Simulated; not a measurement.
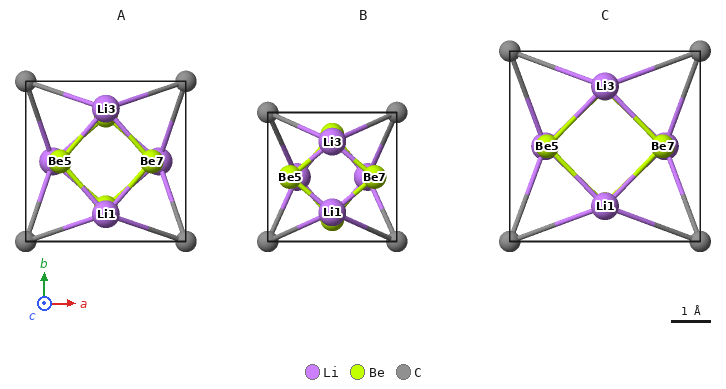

3 geometries from one relaxation of solid Li₂Be₂C (a generated structure, set up in P4_2/mmc) (coarse preliminary run), in shuffled order. The picture is a ball-and-stick view of the cell of the calculation, seen along the c axis.

All numbers below come from an electronic-structure code, DFT PBE, scalar-relativistic, plane waves, PAW. Settings: plane-wave cutoff 420 eV; k-point mesh 6 × 6 × 4; occupations gaussian; smearing width 0.1 eV; no spin polarisation; cell and atoms relaxed; force threshold 0.04 eV/Å; at most 70 steps.

Q: Put them in the order of the run, from the start to the converged end.

A: B, A, C. They are steps 0, 5, 17, at +3528 meV per atom, +430 meV per atom relative to the last. The largest moves relative to the cell, 0.20 Å, are those of Li atoms. By element the largest moves are Li 0.20 Å, Be 0.12 Å. C stays in place. The volume changes by +38.2 %, with a = b 3.388 → 4.999 Å (+47.6 %), c 7.024 → 4.457 Å (−36.5 %). Near-neighbour distances that change, for instance: Li–Li 1.857 → 3.146 Å, Be–Li 3.517 → 2.229 Å, Be–Be 1.172 → 1.967 Å, Be–Li 1.445 → 2.185 Å. Bond angles that change, for instance: Be–Li–Be 100.1° → 87.9°, Li–Be–Li 79.9° → 92.1°, Li–Li–Be 130.0° → 136.1°. The space group stays P4_2/mmc (No. 131). The energy falls by 3528 meV per atom in 13 accepted moves (17 points after the start). Largest force component: 13 eV/Å at the start, 0.006 eV/Å at the end. The pressure goes from 86.95 to 0.00 GPa. The line search rejected the trial steps at points 9, 15 of the run, counted from 0. At 2 points the geometry stayed and the basis and grid were re-selected for the new cell (energy shift of 81.0 meV per atom at most each time).

The PBE cell relaxation behind this (10 atoms in its input) needed 85 s (wall time) on one thread of Arm Neoverse V1, with a peak memory of 0.4 GiB. Launch command: `dft run input.yaml --threads 1 --pin off --max-ram 2048MiB --backend cpu --events-out ev --progress --plain --runs-dir out`. The host was shared with other jobs. The program was a development build.
